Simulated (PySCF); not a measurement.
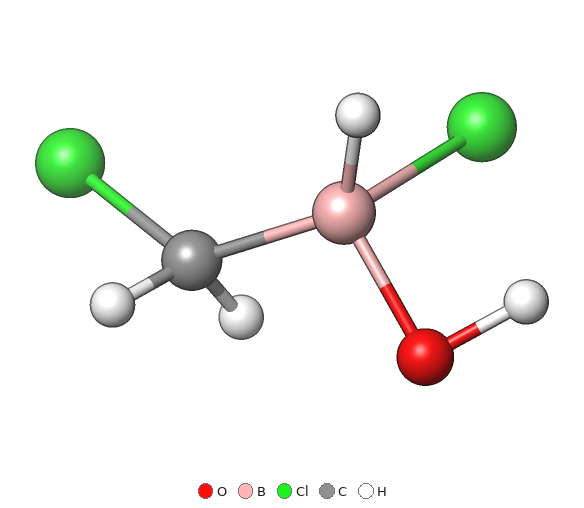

Ball-and-stick drawing of a structure. Every bond is drawn as one stick, whatever its order.

Charge −1, singlet. Geometry: a frame of a GFN2-xTB molecular-dynamics simulation, not a minimum.

Count the atoms of each element.

Answer. CH₄BCl₂O⁻, 9 atoms: 1 carbon, 4 hydrogen, 1 boron, 2 chlorine and 1 oxygen.

Describe its rings.

Answer. It has no ring.

Name functional groups in it.

Answer. Among them: C–Cl bond, B–H bond.

Time and hardware: the PBE0/pcSseg-1 NMR shielding run behind this (9 atoms in its input) took 19 s of wall time on one thread (processor not recorded).
